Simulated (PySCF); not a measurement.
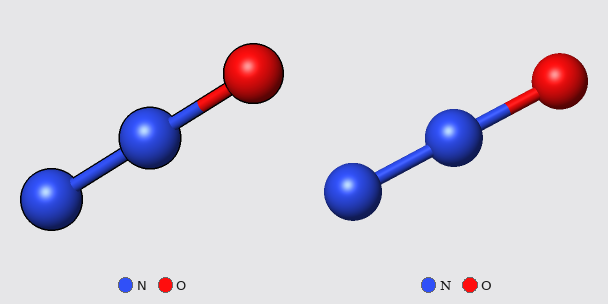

Both panels show the same species.

Question: Count the atoms of each element.

Answer: N₂O, 3 atoms: 2 nitrogen and 1 oxygen.

Question: Give the symmetry (Schoenflies symbol).

Answer: C∞v.

Question: How many bonds of each kind are drawn?

Answer: 1 N–O, 1 N–N. Sticks follow a distance rule.

More results for the same structure follow; atom numbers are the same in all pictures, views and colours differ. Computed geometry: PBE0/def2-TZVP optimisation.

### Shape

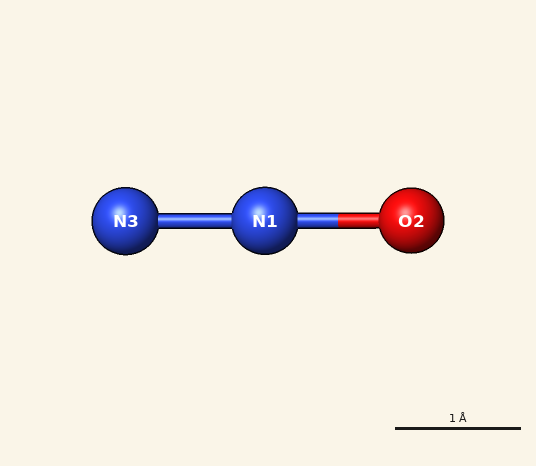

Atoms carry their numbers in the input.

Question: What is the geometry at N1?

Answer: N1 has 2 neighbours (O2 at 1.17, N3 at 1.12 Å); the arrangement is linear.

### Electronic properties

Properties computed with RKS-based PBE0, N def2-TZVP, O def2-TZVP; non-relativistic; density fitting (PySCF 2.14.0).

Question: Give the harmonic zero-point energy at this level.

Answer: 30.3 kJ/mol.

Question: Estimate the dipole moment.

Answer: 0.02 D.

Question: What is the HOMO energy (Kohn–Sham orbital)?

Answer: −9.82 eV.

Question: Give the LUMO energy (Kohn–Sham orbital) at this level.

Answer: −0.18 eV.

### Charges

The questions are on atomic polar tensor charges. Level of theory: RKS-based PBE0, N def2-TZVP, O def2-TZVP; non-relativistic; density fitting (PySCF 2.14.0).

List the atomic polar tensor charges.

| atom | value (e) |
| --- | --- |
| N1 | 0.88 |
| O2 | −0.55 |
| N3 | −0.33 |

### Vibrations

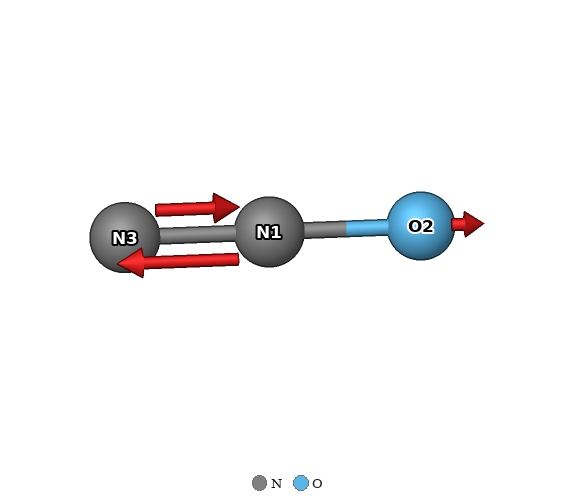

The arrows show one normal mode. Harmonic vibrations computed with RKS-based PBE0, N def2-TZVP, O def2-TZVP; non-relativistic; density fitting (PySCF 2.14.0) at a stationary point of the same level.

Question: Estimate its harmonic wavenumber.

Answer: 2410 cm⁻¹, symmetry σ+ in C∞v, infrared intensity 408 km/mol; it is mode 4 of 4 counted from the lowest.

The PySCF run behind this (3 atoms in its input) took 19 s (wall time) on 2 threads of Arm Neoverse V1. The host was shared with other jobs.
